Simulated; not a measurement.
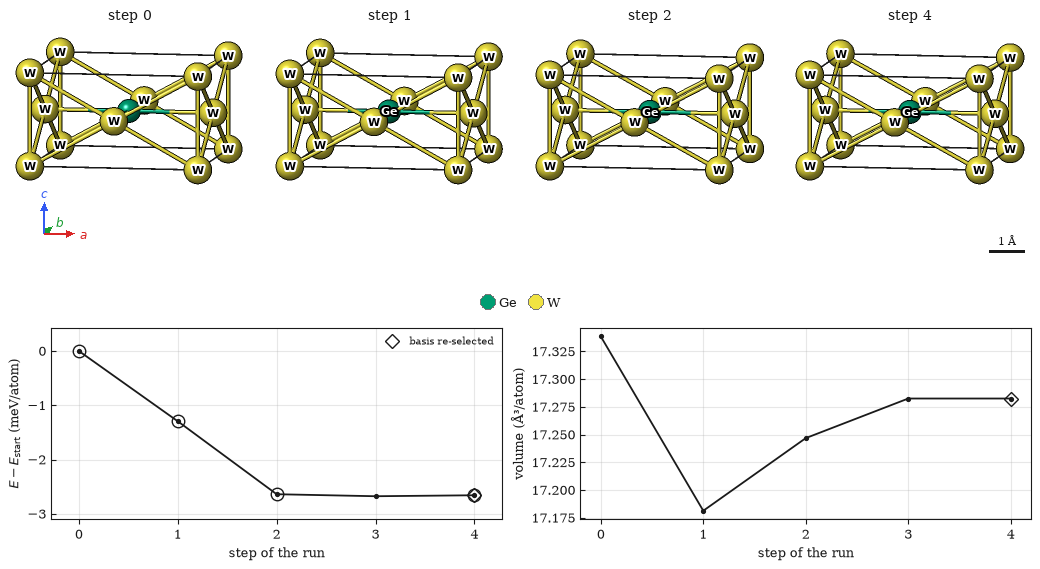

Frames of a relaxation of crystalline GeW$_{3}$ (a generated structure, set up in P4/mmm) (coarse preliminary run), marked on the history of the run. A ball-and-stick model of the cell of the calculation, seen slightly off an axis.

Level of theory: DFT PBE, scalar-relativistic, plane waves, PAW. Settings: plane-wave cutoff 420 eV; k-point mesh 4 × 4 × 6; occupations gaussian; smearing width 0.1 eV; no spin polarisation; cell and atoms relaxed; force threshold 0.04 eV/Å; at most 70 steps.

Q: Describe the path.

A: No atom moves by more than 0.005 Å relative to the cell. The volume changes by −0.3 %, with a = b 5.009 → 5.058 Å (+1.0 %), c 2.764 → 2.702 Å (−2.2 %). Some distances before and after: W–W 2.764 → 2.702 Å, Ge–Ge 2.764 → 2.702 Å, Ge–W 2.505 → 2.529 Å, W–W 2.861 → 2.867 Å. The space group stays P4/mmm (No. 123). After 3 accepted moves (4 points after the start) the energy has fallen by 2.7 meV per atom. All forces vanish by symmetry, so only the cell relaxes. The pressure goes from −0.47 to −0.02 GPa. At 1 point the geometry stayed and the basis and grid were re-selected for the new cell (energy shift of less than 0.05 meV per atom at most each time). Cost: 33 s on 1 thread of Intel(R) Xeon(R) Processor @ 2.50GHz (Skylake/Cascade Lake), on a shared host, peak memory 0.4 GiB. From step 0 to 1: volume −0.9 %, energy −1.3 meV per atom. From step 1 to 2: volume +0.4 %, energy −1.3 meV per atom. From step 2 to 4: volume +0.2 %, energy 0.0 meV per atom.

Limits of the set-up: the k-point mesh is coarse for a cell with partly filled bands.
